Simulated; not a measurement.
# States layer by layer in CO/Ru(0001)

The density of states of CO/Ru(0001), projected onto the atoms of each layer (PBE, 7 × 7 k-points in the plane). Symbols along the top name the layers, the dashed line is the Fermi level. The brightest or darkest 1 % of values share one colour.

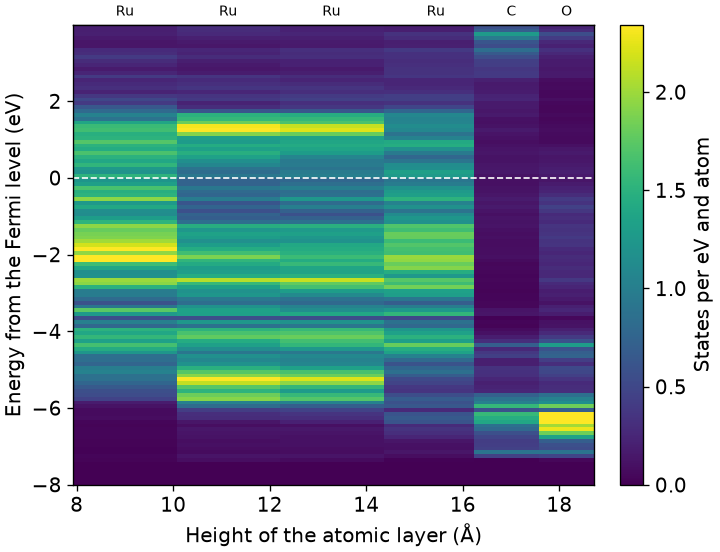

The filled O states in this window gather around −6.3 eV: 54 % of them lie within 0.75 eV of it. Within 1 eV of the Fermi level the Ru layer at 9.0 Å has the most states, 1.44 per eV and atom, and the C layer at 17.0 Å the fewest, 0.12. There is one CO to 12.6 Å² of surface. CO sits on the upper face alone, at bridge sites; whether it would rather sit elsewhere isn't told here. The lower face is bare.

Values given without a source come from calculations.

Cost of the run (relaxation of atoms and DOS, PBE, Ru8CO, 20 atoms, k-mesh 7×7×1, cutoff 420 eV): 16 min of wall time on 4 threads of Arm Neoverse V1, shared host.
